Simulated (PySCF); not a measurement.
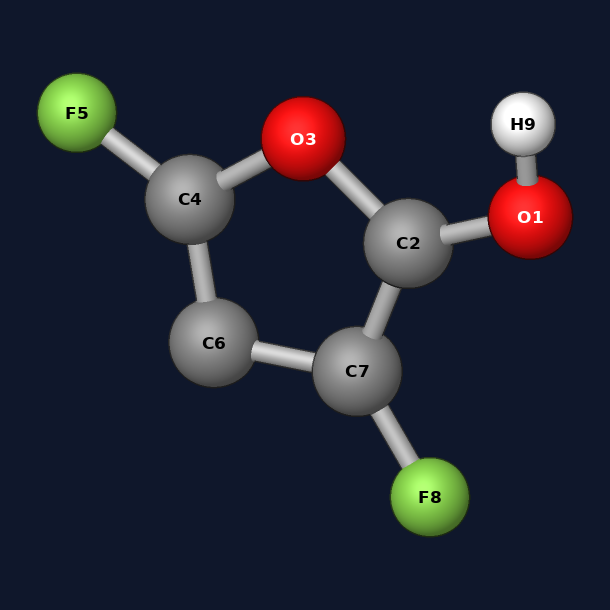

The questions are on Mulliken spin populations. Charge 0, doublet. The computed structure is the end point of a GFN2-xTB optimisation. No frequency run is at hand to confirm it as a minimum. Properties computed with UKS B3LYP, pcH-1 on C F H O, non-relativistic (PySCF 2.14.0).

Give the Mulliken spin populations atom by atom.

```
atom  value (e)
  O1       0.04
  C2       0.11
  O3       0.01
  C4       0.08
  F5       0.01
  C6       0.75
  C7      −0.02
  F8       0.00
  H9       0.00
```

Mulliken values depend strongly on the basis set.

Cost: the PySCF run behind this (9 atoms in its input) took 1.7 min of wall time on one thread of Intel Xeon at 2.5 GHz, with a peak memory of 0.74 GiB. The host was shared with other jobs.
